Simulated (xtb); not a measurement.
## CH4Si (charge +1): molecular dynamics

The run: molecular dynamics of CH4Si, charge +1. Method and program: GFN2-xTB, ALPB solvent thf (xtb 6.7.1).

Some settings of this run were made unusual or wrong on purpose. The geometry comes from this level: PBE0-D4/def2-TZVP.

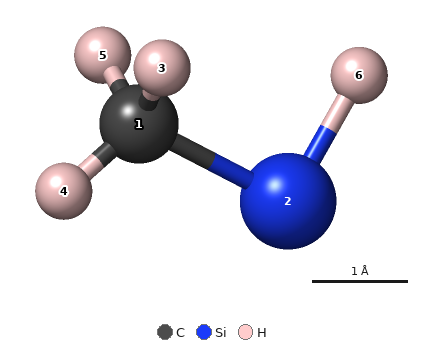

The structure as given in the input (ball-and-stick view, seen at a tilt; atoms are numbered from 1 in the order of the input).

Input file (mol.coord)
```
$coord
     -0.176689392653     -0.691639761613     -0.699765583949  c
      1.733445774119      0.396464540946      2.120839629668  si
     -2.186224153580     -0.774976683709     -0.193130009937  h
      0.406291116795     -2.523918212050     -1.441861033089  h
     -0.045353426991      0.721875379607     -2.212491346712  h
      0.268719054922      2.872383709431      2.426408344019  h
$end
```

File input.inp
```
$md
   temp=350
   time=0.5
   step=2
   dump=50
   hmass=4
   shake=0
$end
```

Run as:
```bash
xtb mol.coord --gfn2 --chrg 1 --alpb thf reference --md --iterations 80 --input input.inp > run.log 2> xtb.err
```

Output
```
* xtb version 6.7.1
   ID    Z sym.   atoms
    1    6 c      1
    2   14 si     2
    3    1 h      3-6

           -------------------------------------------------
          |                Calculation Setup                |
           -------------------------------------------------

          program call               : xtb mol.coord --gfn2 --chrg 1 --alpb thf reference --md --iterations 80 --input input.inp
          coordinate file            : mol.coord
          omp threads                :                     1

           -------------------------------------------------
          |                 G F N 2 - x T B                 |
           -------------------------------------------------

      * Hamiltonian:
        H0-scaling (s, p, d)           1.850000    2.230000    2.230000
        zeta-weighting                 0.500000
      * Dispersion:
        s8                             2.700000
        a1                             0.520000
        a2                             5.000000
        s9                             5.000000
      * Repulsion:
        kExp                           1.500000    1.000000
        rExp                           1.000000
      * Coulomb:
        alpha                          2.000000
        third order                    shell-resolved
        anisotropic                    true
        a3                             3.000000
        a5                             4.000000
        cn-shift                       1.200000
        cn-exp                         4.000000
        max-rad                        5.000000

      * Solvation model:               ALPB
        Solvent                        thf
        Parameter file                 internal GFN2-xTB/ALPB
        Dielectric constant                7.6000E+00
        Reference state                gsolv=reference [X=1]
        Free energy shift                  4.4175E-03 Eh       2.7720E+00 kcal/mol
        Temperature                        3.5000E+02 K
        Density                            8.8300E-01 kg/L
        Solvent mass                       7.2106E+01 g/mol
        Interaction kernel             P16
        Born radius scaling (c1)           1.7311E+00
        Born radii integrator          GBOBC
        Born offset                        0.0000E+00 a0       0.0000E+00 AA
        H-bond correction              true
        Ion screening                  false
        Surface tension                    1.0000E-05 Eh       1.5569E+01 dyn/cm
        Grid points                               230 per atom

          ...................................................
          :                      SETUP                      :
          :.................................................:
          :  # basis functions                  18          :
          :  # atomic orbitals                  17          :
          :  # shells                            9          :
          :  # electrons                        11          :
          :  max. iterations                    80          :
          :  Hamiltonian                  GFN2-xTB          :
          :  restarted?                      false          :
          :  GBSA solvation                   true          :
          :  PC potential                    false          :
          :  electronic temp.          300.0000000     K    :
          :  accuracy                    1.0000000          :
          :  -> integral cutoff          0.2500000E+02      :
          :  -> integral neglect         0.1000000E-07      :
          :  -> SCF convergence          0.1000000E-05 Eh   :
          :  -> wf. convergence          0.1000000E-03 e    :
          :  Broyden damping             0.4000000          :
          :  net charge                          1          :
          :  unpaired electrons                  0          :
          ...................................................

 iter      E             dE          RMSdq      gap      omega  full diag
   1     -5.4823552 -0.548236E+01  0.882E+00    1.98       0.0  T
   2     -5.5148413 -0.324861E-01  0.684E+00    1.79       1.0  T
   3     -5.5177952 -0.295393E-02  0.282E+00    1.92       1.0  T
   4     -5.5183973 -0.602107E-03  0.154E+00    1.87       1.0  T
   5     -5.5139431  0.445424E-02  0.159E+00    2.17       1.0  T
   6     -5.5208910 -0.694792E-02  0.402E-01    2.06       1.0  T
   7     -5.5214707 -0.579640E-03  0.131E-01    2.03       1.0  T
   8     -5.5214856 -0.149002E-04  0.114E-01    2.03       1.0  T
   9     -5.5215375 -0.518972E-04  0.130E-02    2.02       3.1  T
  10     -5.5215373  0.124075E-06  0.141E-02    2.02       2.9  T
  11     -5.5215378 -0.478712E-06  0.695E-03    2.02       5.9  T
  12     -5.5215380 -0.151310E-06  0.750E-04    2.01      54.4  T
  13     -5.5215380 -0.144777E-08  0.135E-04    2.01     301.4  T

   *** convergence criteria satisfied after 13 iterations ***

         #    Occupation            Energy/Eh            Energy/eV
      -------------------------------------------------------------
         1        2.0000           -0.7795795             -21.2134
         2        2.0000           -0.6158266             -16.7575
         3        2.0000           -0.5300410             -14.4231
         4        2.0000           -0.5234852             -14.2448
         5        2.0000           -0.4899040             -13.3310
         6        1.0000           -0.4325108             -11.7692 (HOMO)
         7                         -0.3584754              -9.7546 (LUMO)
         8                         -0.2920075              -7.9459
         9                         -0.2070044              -5.6329
        10                         -0.1765496              -4.8042
        11                         -0.1623057              -4.4166
       ...                                ...                  ...
        17                          0.4677602              12.7284
      -------------------------------------------------------------
                  HL-Gap            0.0740354 Eh            2.0146 eV
             Fermi-level           -0.4283502 Eh          -11.6560 eV

 SCC (total)                   0 d,  0 h,  0 min,  0.002 sec
 SCC setup                      ...        0 min,  0.000 sec (  8.391%)
 Dispersion                     ...        0 min,  0.000 sec (  1.451%)
 classical contributions        ...        0 min,  0.000 sec (  0.400%)
 integral evaluation            ...        0 min,  0.000 sec ( 17.553%)
 iterations                     ...        0 min,  0.001 sec ( 45.840%)
 molecular gradient             ...        0 min,  0.000 sec ( 23.941%)
 printout                       ...        0 min,  0.000 sec (  2.048%)

         :::::::::::::::::::::::::::::::::::::::::::::::::::::
         ::                     SUMMARY                     ::
         :::::::::::::::::::::::::::::::::::::::::::::::::::::
         :: total energy              -5.454937503399 Eh    ::
         :: total w/o Gsasa/hb        -5.450788004557 Eh    ::
         :: gradient norm              0.042780830114 Eh/a0 ::
         :: HOMO-LUMO gap              2.014604881820 eV    ::
         ::.................................................::
         :: SCC energy                -5.521537877585 Eh    ::
         :: -> isotropic ES            0.111271561879 Eh    ::
         :: -> anisotropic ES         -0.014262710369 Eh    ::
         :: -> anisotropic XC         -0.002910336982 Eh    ::
         :: -> dispersion             -0.001427597097 Eh    ::
         :: -> Gsolv                  -0.076439516895 Eh    ::
         ::    -> Gelec               -0.072290018053 Eh    ::
         ::    -> Gsasa               -0.004427832023 Eh    ::
         ::    -> Ghb                 -0.004139143687 Eh    ::
         ::    -> Gshift               0.004417476868 Eh    ::
         :: repulsion energy           0.066600374186 Eh    ::
         :: add. restraining           0.000000000000 Eh    ::
         :: total charge               1.000000000000 e     ::
         :::::::::::::::::::::::::::::::::::::::::::::::::::::

           -------------------------------------------------
          |                Property Printout                |
           -------------------------------------------------

    * Orbital Energies and Occupations

         #    Occupation            Energy/Eh            Energy/eV
      -------------------------------------------------------------
         1        2.0000           -0.7795795             -21.2134
         2        2.0000           -0.6158266             -16.7575
         3        2.0000           -0.5300410             -14.4231
         4        2.0000           -0.5234852             -14.2448
         5        2.0000           -0.4899040             -13.3310
         6        1.0000           -0.4325108             -11.7692 (HOMO)
         7                         -0.3584754              -9.7546 (LUMO)
         8                         -0.2920075              -7.9459
         9                         -0.2070044              -5.6329
        10                         -0.1765496              -4.8042
        11                         -0.1623057              -4.4166
        12                         -0.1326731              -3.6102
        13                          0.1373207               3.7367
        14                          0.1571950               4.2775
        15                          0.1674205               4.5557
        16                          0.2779701               7.5640
        17                          0.4677602              12.7284
      -------------------------------------------------------------
                  HL-Gap            0.0740354 Eh            2.0146 eV
             Fermi-level           -0.4283502 Eh          -11.6560 eV

     #   Z          covCN         q      C6AA      α(0)
     1   6 c        3.647    -0.260    26.188     7.353
     2  14 si       1.767     0.576   176.384    28.226
     3   1 h        0.924     0.180     1.207     1.718
     4   1 h        0.924     0.170     1.263     1.758
     5   1 h        0.924     0.180     1.208     1.719
     6   1 h        0.891     0.155     1.364     1.828

 Mol. C6AA /au·bohr⁶  :        509.215613
 Mol. C8AA /au·bohr⁸  :      23583.900901
 Mol. α(0) /au        :         42.600734

Wiberg/Mayer (AO) data.
largest (>0.10) Wiberg bond orders for each atom

 ---------------------------------------------------------------------------
     #   Z sym  total        # sym  WBO       # sym  WBO       # sym  WBO
 ---------------------------------------------------------------------------
     1   6 c    3.953 --     2 si   1.149     4 h    0.928     5 h    0.901
                             3 h    0.901
     2  14 si   2.200 --     1 c    1.149     6 h    0.880
     3   1 h    0.968 --     1 c    0.901
     4   1 h    0.971 --     1 c    0.928
     5   1 h    0.968 --     1 c    0.901
     6   1 h    0.959 --     2 si   0.880
 ---------------------------------------------------------------------------

Topologies differ in total number of bonds
Writing topology from bond orders to xtbtopo.mol

molecular dipole:
                 x           y           z       tot (Debye)
 q only:        0.754       0.414       1.102
   full:        0.961       0.406       1.313       4.264
molecular quadrupole (traceless):
                xx          xy          yy          xz          yz          zz
 q only:       -0.949       0.912      -1.090       3.271       2.694       2.039
  q+dip:       -0.475       0.166      -1.643       4.853       2.660       2.117
   full:       -0.263       1.274      -1.933       3.140       1.651       2.195

           -------------------------------------------------
          | TOTAL ENERGY               -5.454937503399 Eh   |
          | GRADIENT NORM               0.042780830114 Eh/α |
          | HOMO-LUMO GAP               2.014604881820 eV   |
           -------------------------------------------------
           -------------------------------------------------
          |               Molecular Dynamics                |
           -------------------------------------------------
 trajectories on xtb.trj or xtb.trj.<n>

 MD time /ps        :    0.50
 dt /fs             :    2.00
 SCC accuracy       :    2.00
 temperature /K     :  350.00
 max steps          :   250
 block length (av.) :  2500
 dumpstep(trj) /fs  :   50.00    25
 dumpstep(coords)/fs: 1000.00   500
 H atoms mass (amu) :     4
 # deg. of freedom  :    18
 SHAKE off
 Berendsen THERMOSTAT on
         time (ps)    <Epot>      Ekin   <T>   T     Etot
      0    0.00      0.00000   0.0299    0.    0.    -5.42501
    200    0.40     -5.42510   0.0106  675.  373.    -5.43645
 average properties
 Epot               :  -5.4312263363289404
 Epot (accurate SCC):  -5.4536100177049880
 Ekin               :   1.9114396846578032E-002
 Etot               :  -5.4121119394823634
 T                  :   670.65053638882137
 normal exit of md()

------------------------------------------------------------------------
------------------------------------------------------------------------
 total:
 *  cpu-time:     0 d,  0 h,  0 min,  0.224 sec
 * ratio c/w:     1.000 speedup
 SCF:
 *  cpu-time:     0 d,  0 h,  0 min,  0.002 sec
 * ratio c/w:     1.000 speedup
 MD:
 *  cpu-time:     0 d,  0 h,  0 min,  0.218 sec
 * ratio c/w:     1.000 speedup
```

Standard error
```
normal termination of xtb
```

Trajectory as extended XYZ (Å, eV, eV/Å), 10 frames, from step=0 to step=9
```
6
Properties=species:S:1:pos:R:3 step=0 time_fs=0.0 energy=-148.43641
C    -0.0935   -0.3660   -0.3703
Si    0.9173    0.2098    1.1223
H    -1.1569   -0.4101   -0.1022
H     0.2150   -1.3356   -0.7630
H    -0.0240    0.3820   -1.1708
H     0.1422    1.5200    1.2840
6
Properties=species:S:1:pos:R:3 step=1 time_fs=50.0 energy=-148.56801
C    -0.0557   -0.4052   -0.4577
Si    0.8215    0.3262    1.0851
H    -1.2131   -0.3567   -0.3925
H     0.1505   -1.5396   -0.5545
H     0.1011    0.0439   -1.4875
H     0.6135    1.2937    2.2590
6
Properties=species:S:1:pos:R:3 step=2 time_fs=100.0 energy=-148.24831
C    -0.0307   -0.6197   -0.4165
Si    0.7035    0.6502    1.0358
H    -1.0835   -0.4184   -0.4847
H     0.0493   -1.7524   -0.4518
H     0.3396   -0.1019   -1.3307
H     1.0997    0.0826    2.3139
6
Properties=species:S:1:pos:R:3 step=3 time_fs=150.0 energy=-148.54944
C    -0.0892   -0.4669   -0.4225
Si    0.7274    0.5904    1.0114
H    -1.1593   -0.5298   -0.6222
H     0.2139   -1.4305   -0.1047
H     0.2952   -0.2374   -1.3910
H     1.0631   -0.0312    2.3538
6
Properties=species:S:1:pos:R:3 step=4 time_fs=200.0 energy=-148.25123
C     0.0164   -0.4014   -0.4739
Si    0.6837    0.3939    1.0490
H    -1.0588   -0.2756   -0.3568
H     0.1267   -1.5627   -0.3454
H     0.2249   -0.1011   -1.5468
H     1.1100    0.8939    2.3755
6
Properties=species:S:1:pos:R:3 step=5 time_fs=250.0 energy=-148.52409
C    -0.0099   -0.4928   -0.3616
Si    0.8311    0.4616    0.9486
H    -1.1565   -0.1945   -0.1959
H     0.0454   -1.5444   -0.3241
H     0.2852    0.0301   -1.2888
H     0.2728    0.4617    2.3032
6
Properties=species:S:1:pos:R:3 step=6 time_fs=300.0 energy=-148.19847
C    -0.1757   -0.4260   -0.4140
Si    0.8512    0.4281    0.9557
H    -1.2065   -0.3697   -0.3670
H     0.2417   -1.4467   -0.0950
H     0.4116    0.0639   -1.2111
H     0.3569    0.5405    2.2746
6
Properties=species:S:1:pos:R:3 step=7 time_fs=350.0 energy=-148.47470
C     0.0262   -0.5078   -0.5005
Si    0.6430    0.4709    1.0378
H    -1.0967   -0.2235   -0.3459
H     0.0586   -1.5264   -0.3398
H     0.4379   -0.1563   -1.4145
H     1.2596    0.6397    2.3852
6
Properties=species:S:1:pos:R:3 step=8 time_fs=400.0 energy=-148.22228
C     0.0486   -0.4138   -0.3471
Si    0.5365    0.6242    1.0656
H    -0.9685   -0.4536   -0.6974
H     0.0107   -1.5481   -0.0123
H     0.6670   -0.3870   -1.3140
H     1.6300   -0.2366    1.6522
6
Properties=species:S:1:pos:R:3 step=9 time_fs=450.0 energy=-148.29437
C    -0.0630   -0.5558   -0.4827
Si    0.6478    0.4526    1.1390
H    -1.0588   -0.0712   -0.8638
H    -0.4380   -1.5360   -0.3724
H     0.7093   -0.4130   -1.2084
H     1.6812    1.0263    1.9655
```

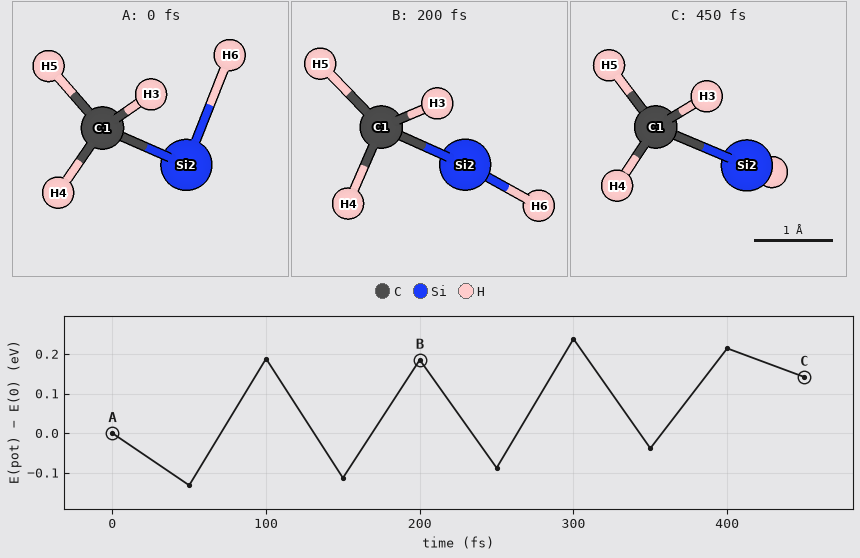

Frames of the molecular dynamics (ball-and-stick, seen at a tilt) above the curves, on which the letters mark them. The trajectory kept here has 10 frames over 450 fs. The potential energy ends 0.142 eV above its first value. After an unweighted best fit of the last frame on the first, the root-mean-square displacement is 0.57 Å, and H6 has moved furthest (0.99 Å).

Outcome

- outcome: finished
- trajectory: 10 frames kept, 450 fs
- electrons treated: 11
- potential energy (first step): −5.454938 hartree
- dispersion energy (first step): −0.001428 hartree
- solvation energy (first step): −0.076440 hartree
- basis functions (first step): 18
- hardware: 1 thread of Intel Xeon (Granite Rapids), 176 GiB of memory available, shared host
- peak memory: 0.076 GiB

Diagnosis

Some settings of this run were drawn to be unusual or wrong (max_iter set to 80; charge set to 1 (from 0)). It finished; results that depend on the unusual settings are not reference values. So short a trajectory is not equilibrated.
